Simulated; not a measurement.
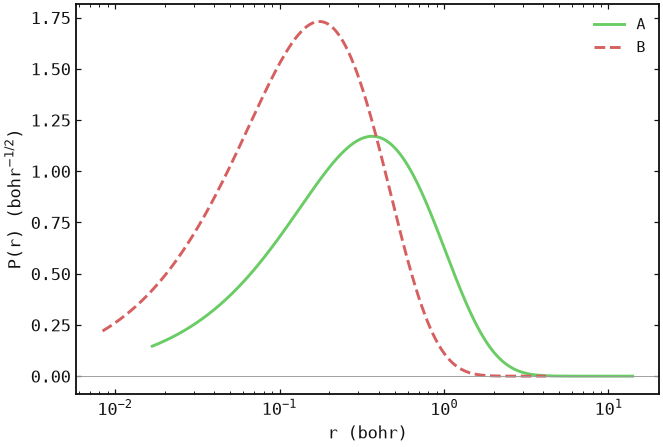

Two nuclei with the same 2 electrons, 1s2, were computed: C⁴⁺; Li⁺. All numbers are computed, not measured: scalar-relativistic Kohn-Sham, exchange-only LDA, spin-unpolarised, spherical densities, finite nucleus (the in-house radial solver).

The plot shows P(r) = r R(r) of the 1s orbital in both runs (large components where relativistic).

Which curve belongs to which run?

A is Li⁺ (⟨r⟩ = 0.588 bohr, eigenvalue −57.7 eV); B is C⁴⁺ (⟨r⟩ = 0.270 bohr, eigenvalue −352.3 eV). The larger nuclear charge pulls the orbital in.

Of two timed runs behind this, the shorter took 0.18 s of wall time and the longer 0.19 s, on one thread (processor not recorded).
